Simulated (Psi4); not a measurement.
## BH: molecular dynamics (part 1 of 2)

The run: molecular dynamics of BH (borane(1)), SMILES [BH]. Method and program: MP2/6-31G**, RHF (Psi4 1.11).

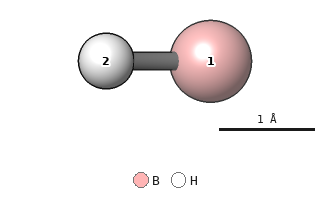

The input geometry (ball-and-stick view, seen at a tilt; atoms are numbered from 1 in the order of the input). Bond lengths as drawn: B–H 1.23 Å.

## Input file (run_ase.py)
```python
import numpy as np
from ase.calculators.psi4 import Psi4
from ase import Atoms
from ase import units
from ase.md.velocitydistribution import MaxwellBoltzmannDistribution, Stationary
from ase.md.verlet import VelocityVerlet

a = Atoms(['B', 'H'], positions=[
    [0.000000, 0.000000, 0.000000],
    [0.000000, 0.000000, 1.232400],
])
calc = Psi4(atoms=a, method='mp2', basis='6-31G**', memory='1600MB', num_threads=1, charge=0, multiplicity=1, label='psi4-calc')
calc.psi4.set_options({'freeze_core': 'true'})
a.calc = calc

MaxwellBoltzmannDistribution(a, temperature_K=1000.0, rng=np.random.default_rng(562))
Stationary(a)
dyn = VelocityVerlet(a, 0.25 * units.fs)
def show():
    ep, ek = a.get_potential_energy(), a.get_kinetic_energy()
    print(f'step {dyn.nsteps:3d}  Epot {ep:14.6f}  Ekin {ek:9.6f}  Etot {ep + ek:14.6f} eV  T {a.get_temperature():7.1f} K')
dyn.attach(show)
dyn.run(40)
```

Hardware: 1 thread of AMD EPYC (Zen 3), 176 GiB of memory available, shared host.

Launch command:
```bash
python run_ase.py
```

## What the program printed
```
gradient() will perform analytic gradient computation.
    SCF Algorithm Type (re)set to DF.

   => Loading Basis Set <=

    Name: 6-31G**
    Role: ORBITAL
    Keyword: BASIS

         ---------------------------------------------------------
                                   SCF
                              RHF Reference
                        1 Threads,   1525 MiB Core
         ---------------------------------------------------------

  ==> Geometry <==

    Molecular point group: c1
    Full point group: C_inf_v

    Geometry (in Angstrom), charge = 0, multiplicity = 1:

       Center              X                  Y                   Z               Mass
    ------------   -----------------  -----------------  -----------------  -----------------
         B            0.010978460586    -0.020300269504    -0.114474796246    11.009305360000
         H           -0.119926793945     0.221756613217     1.250502763468     1.007825032230

  Running in c1 symmetry.

  Rotational constants: A = ************  B =      9.41670  C =      9.41670 [cm^-1]
  Rotational constants: A = ************  B = 282305.55020  C = 282305.55020 [MHz]
  Nuclear repulsion =    1.900178449744582

  Charge       = 0
  Multiplicity = 1
  Electrons    = 6
  Nalpha       = 3
  Nbeta        = 3

  ==> Algorithm <==

  SCF Algorithm Type is DF.
  DIIS enabled.
  MOM disabled.
  Fractional occupation disabled.
  Guess Type is SAD.
  Energy threshold   = 1.00e-10
  Density threshold  = 1.00e-10
  Integral threshold = 1.00e-12

  ==> Primary Basis <==

  Basis Set: 6-31G**
    Blend: 6-31G**
    Number of shells: 9
    Number of basis functions: 20
    Number of Cartesian functions: 20
    Spherical Harmonics?: false
    Max angular momentum: 2

   => Loading Basis Set <=

    Name: (6-31G** AUX)
    Role: JKFIT
    Keyword: DF_BASIS_SCF

  ==> Integral Setup <==

  DFHelper Memory: AOs need 0.000 GiB; user supplied 1.118 GiB.
  SCF_SUBTYPE=INCORE selected. In-core MEM_DF algorithm will be used.
  Using in-core AOs.

  ==> MemDFJK: Density-Fitted J/K Matrices <==

    J tasked:                   Yes
    K tasked:                   Yes
    wK tasked:                   No
    Memory [MiB]:              1144
    Algorithm:                 Core
    Schwarz Cutoff:           1E-12
    Mask sparsity (%):       0.0000
    Fitting Condition:        1E-10

   => Auxiliary Basis Set <=

  Basis Set: (6-31G** AUX)
    Blend: CC-PVDZ-JKFIT
    Number of shells: 33
    Number of basis functions: 106
    Number of Cartesian functions: 106
    Spherical Harmonics?: false
    Max angular momentum: 3

  Minimum eigenvalue in the overlap matrix is 2.9964462311E-02.
  Reciprocal condition number of the overlap matrix is 7.5038088976E-03.
    Using symmetric orthogonalization.

  ==> Pre-Iterations <==

  SCF Guess: Superposition of Atomic Densities via on-the-fly atomic UHF (no occupation information).

   -------------------------
    Irrep   Nso     Nmo
   -------------------------
     A         20      20
   -------------------------
    Total      20      20
   -------------------------

  ==> Iterations <==

                           Total Energy        Delta E     RMS |[F,P]|

   @DF-RHF iter SAD:   -24.40860429219167   -2.44086e+01   0.00000e+00
   @DF-RHF iter   1:   -25.10569544872315   -6.97091e-01   4.12347e-03 ADIIS/DIIS
   @DF-RHF iter   2:   -25.11111957962460   -5.42413e-03   3.90795e-04 ADIIS/DIIS
   @DF-RHF iter   3:   -25.11116961927442   -5.00396e-05   5.62491e-05 DIIS
   @DF-RHF iter   4:   -25.11117136107672   -1.74180e-06   1.14588e-05 DIIS
   @DF-RHF iter   5:   -25.11117144661171   -8.55350e-08   1.59287e-06 DIIS
   @DF-RHF iter   6:   -25.11117144809488   -1.48317e-09   2.03043e-07 DIIS
   @DF-RHF iter   7:   -25.11117144812057   -2.56861e-11   1.93006e-08 DIIS
   @DF-RHF iter   8:   -25.11117144812080   -2.34479e-13   2.78545e-09 DIIS
   @DF-RHF iter   9:   -25.11117144812077    2.48690e-14   1.60505e-10 DIIS
   @DF-RHF iter  10:   -25.11117144812081   -3.19744e-14   1.42082e-11 DIIS
  Energy and wave function converged.

  ==> Post-Iterations <==

    Orbital Energies [Eh]
    ---------------------

    Doubly Occupied:

       1A     -7.688762     2A     -0.604878     3A     -0.341980

    Virtual:

       4A      0.077197     5A      0.077197     6A      0.266677
       7A      0.604137     8A      0.635178     9A      0.636053
      10A      0.636053    11A      1.061080    12A      1.459491
      13A      1.459491    14A      1.511557    15A      1.511557
      16A      1.752056    17A      2.489662    18A      2.489662
      19A      3.068316    20A      3.719726

    Final Occupation by Irrep:
              A
    DOCC [     3 ]
    NA   [     3 ]
    NB   [     3 ]

  @DF-RHF Final Energy:   -25.11117144812081

   => Energetics <=

    Nuclear Repulsion Energy =              1.9001784497445824
    One-Electron Energy =                 -36.7514586761794249
    Two-Electron Energy =                   9.7401087783140348
    Total Energy =                        -25.1111714481208104

Computation Completed

Properties will be evaluated at   0.000000,   0.000000,   0.000000 [a0]

Properties computed using the SCF density matrix

 Multipole Moments:

 ------------------------------------------------------------------------------------
     Multipole            Electronic (a.u.)      Nuclear  (a.u.)        Total (a.u.)
 ------------------------------------------------------------------------------------

 L = 1.  Multiply by 2.5417464519 to convert [e a0] to [Debye]
 Dipole X            :          0.0866935           -0.1228974           -0.0362039
 Dipole Y            :         -0.1603049            0.2272495            0.0669446
 Dipole Z            :         -0.9039716            1.2814777            0.3775060
 Magnitude           :                                                    0.3851014

 ------------------------------------------------------------------------------------

	total time  =          0 seconds =       0.00 minutes

  //>>>>>>>>>>>>>>>>>>>>>>>>>>>>>>>>>>>//
  //               DFMP2               //
  //<<<<<<<<<<<<<<<<<<<<<<<<<<<<<<<<<<<//

   => Loading Basis Set <=

    Name: (6-31G** AUX)
    Role: RIFIT
    Keyword: DF_BASIS_MP2

	 --------------------------------------------------------
	                          DF-MP2
	      2nd-Order Density-Fitted Moller-Plesset Theory
	              RMP2 Wavefunction,   1 Threads

	 --------------------------------------------------------

   => Auxiliary Basis Set <=

  Basis Set: (6-31G** AUX)
    Blend: CC-PVDZ-RI
    Number of shells: 24
    Number of basis functions: 70
    Number of Cartesian functions: 81
    Spherical Harmonics?: true
    Max angular momentum: 3

	 --------------------------------------------------------
	                 NBF =    20, NAUX =    70
	 --------------------------------------------------------
	   CLASS    FOCC     OCC    AOCC    AVIR     VIR    FVIR
	   PAIRS       1       3       2      17      17       0
	 --------------------------------------------------------

  DFHelper Memory: AOs need 0.000 GiB; user supplied 1.118 GiB.
  SCF_SUBTYPE=INCORE selected. In-core MEM_DF algorithm will be used.
  Using in-core AOs.

         ------------------------------------------------------------
                                     CPHF
         ------------------------------------------------------------

  ==> Geometry <==

    Molecular point group: c1
    Full point group: C_inf_v

    Geometry (in Angstrom), charge = 0, multiplicity = 1:

       Center              X                  Y                   Z               Mass
    ------------   -----------------  -----------------  -----------------  -----------------
         B            0.010978460586    -0.020300269504    -0.114474796246    11.009305360000
         H           -0.119926793945     0.221756613217     1.250502763468     1.007825032230

  Nuclear repulsion =    1.900178449744582
  Reference energy  =  -25.111171448120807

  ==> Basis Set <==

  Basis Set: 6-31G**
    Blend: 6-31G**
    Number of shells: 9
    Number of basis functions: 20
    Number of Cartesian functions: 20
    Spherical Harmonics?: false
    Max angular momentum: 2

   Number of roots    =         1
   Preconditioning    =    JACOBI
   Convergence cutoff =     1E-06
   Maximum iterations =       100

  ==> MemDFJK: Density-Fitted J/K Matrices <==

    J tasked:                   Yes
    K tasked:                   Yes
    wK tasked:                   No
    Memory [MiB]:              1144
    Algorithm:                 Core
    Schwarz Cutoff:           1E-12
    Mask sparsity (%):       0.0000
    Fitting Condition:        1E-10

   => Auxiliary Basis Set <=

  Basis Set: (6-31G** AUX)
    Blend: CC-PVDZ-JKFIT
    Number of shells: 33
    Number of basis functions: 106
    Number of Cartesian functions: 106
    Spherical Harmonics?: false
    Max angular momentum: 3

  ==> CPHF Iterations <==

  => Iterations <=

             Iter  Converged  Remaining    Residual
  CGR           1          0          1   2.711E-02
  CGR           2          0          1   3.507E-03
  CGR           3          0          1   4.964E-04
  CGR           4          0          1   3.541E-05
  CGR           5          0          1   6.876E-06
  CGR           6          1          0   5.247E-07

    CGRSolver converged.

  ==> DFCorrGrad: Density-Fitted Correlated Gradients <==

    Integrals threads:           1
    Memory [GiB]:            1.118
    Schwarz Cutoff:          0E+00
    Fitting Condition:       1E-10

   => Auxiliary Basis Set <=

  Basis Set: (6-31G** AUX)
    Blend: CC-PVDZ-JKFIT
    Number of shells: 33
    Number of basis functions: 106
    Number of Cartesian functions: 106
    Spherical Harmonics?: false
    Max angular momentum: 3

	-----------------------------------------------------------
	 ==================> DF-MP2 Energies <====================
	-----------------------------------------------------------
	 Reference Energy          =     -25.1111714481208068 [Eh]
	 Singles Energy            =      -0.0000000000000000 [Eh]
	 Same-Spin Energy          =      -0.0035915731980770 [Eh]
	 Opposite-Spin Energy      =      -0.0570188821462990 [Eh]
	 Correlation Energy        =      -0.0606104553443760 [Eh]
	 Total Energy              =     -25.1717819034651811 [Eh]
	-----------------------------------------------------------
	 ================> DF-SCS-MP2 Energies <==================
	-----------------------------------------------------------
	 SCS Same-Spin Scale       =       0.3333333333333333 [-]
	 SCS Opposite-Spin Scale   =       1.2000000000000000 [-]
	 SCS Same-Spin Energy      =      -0.0011971910660257 [Eh]
	 SCS Opposite-Spin Energy  =      -0.0684226585755588 [Eh]
	 SCS Correlation Energy    =      -0.0696198496415845 [Eh]
	 SCS Total Energy          =     -25.1807912977623900 [Eh]
	-----------------------------------------------------------

  -Total Gradient:
     Atom            X                  Y                   Z
    ------   -----------------  -----------------  -----------------
       1        0.004120267762    -0.007618786382    -0.042962928085
       2       -0.004120267762     0.007618786382     0.042962928085

	total time  =          0 seconds =       0.00 minutes
```

## Standard output
```
step   0  Epot    -685.171162  Ekin  0.232796  Etot    -684.938366 eV  T   900.5 K
step   1  Epot    -685.169812  Ekin  0.231413  Etot    -684.938399 eV  T   895.1 K
step   2  Epot    -685.162683  Ekin  0.224273  Etot    -684.938411 eV  T   867.5 K
step   3  Epot    -685.149747  Ekin  0.211351  Etot    -684.938396 eV  T   817.5 K
step   4  Epot    -685.131392  Ekin  0.193041  Etot    -684.938351 eV  T   746.7 K
step   5  Epot    -685.108488  Ekin  0.170216  Etot    -684.938273 eV  T   658.4 K
step   6  Epot    -685.082399  Ekin  0.144234  Etot    -684.938165 eV  T   557.9 K
step   7  Epot    -685.054938  Ekin  0.116904  Etot    -684.938034 eV  T   452.2 K
step   8  Epot    -685.028248  Ekin  0.090355  Etot    -684.937893 eV  T   349.5 K
step   9  Epot    -685.004606  Ekin  0.066848  Etot    -684.937758 eV  T   258.6 K
step  10  Epot    -684.986171  Ekin  0.048524  Etot    -684.937646 eV  T   187.7 K
step  11  Epot    -684.974713  Ekin  0.037138  Etot    -684.937574 eV  T   143.7 K
step  12  Epot    -684.971368  Ekin  0.033815  Etot    -684.937553 eV  T   130.8 K
step  13  Epot    -684.976473  Ekin  0.038887  Etot    -684.937585 eV  T   150.4 K
step  14  Epot    -684.989514  Ekin  0.051847  Etot    -684.937667 eV  T   200.6 K
step  15  Epot    -685.009207  Ekin  0.071422  Etot    -684.937785 eV  T   276.3 K
step  16  Epot    -685.033676  Ekin  0.095754  Etot    -684.937923 eV  T   370.4 K
step  17  Epot    -685.060716  Ekin  0.122653  Etot    -684.938063 eV  T   474.4 K
step  18  Epot    -685.088058  Ekin  0.149869  Etot    -684.938190 eV  T   579.7 K
step  19  Epot    -685.113615  Ekin  0.175323  Etot    -684.938292 eV  T   678.2 K
step  20  Epot    -685.135660  Ekin  0.197297  Etot    -684.938363 eV  T   763.2 K
step  21  Epot    -685.152932  Ekin  0.214531  Etot    -684.938401 eV  T   829.8 K
step  22  Epot    -685.164667  Ekin  0.226257  Etot    -684.938410 eV  T   875.2 K
step  23  Epot    -685.170567  Ekin  0.232174  Etot    -684.938393 eV  T   898.1 K
```

The Psi4 run behind this (2 atoms in its input) took 15 s of wall time on one thread of AMD EPYC 7R43 (Zen 3). The machine was shared, so the time is rough.
